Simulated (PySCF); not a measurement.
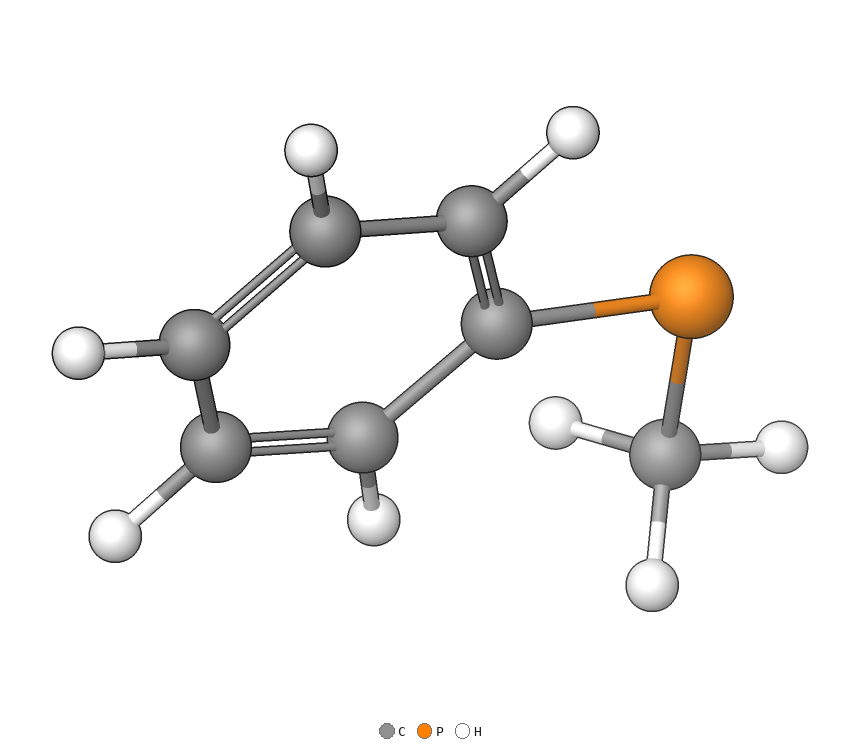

Charge −1, singlet. The geometry was computed by an optimisation with GFN2-xTB. No frequency run is at hand to confirm it as a minimum. Level of theory: PBE0/def2-SVPD, gas phase (PySCF 2.14.0).

Computed properties:

The species is C₇H₈P⁻ (`C[P-]c1ccccc1`).
- mean static polarisability: 135.8 bohr³

The geometry is semi-empirical. Around P such bond lengths and angles can be off by a tenth of an ångström or more and by several degrees, and values that hang on the shape move with them.

Run time: the TDDFT PBE0/def2-SVPD run behind this (16 atoms in its input) took 49 s of wall time on one thread (processor not recorded).
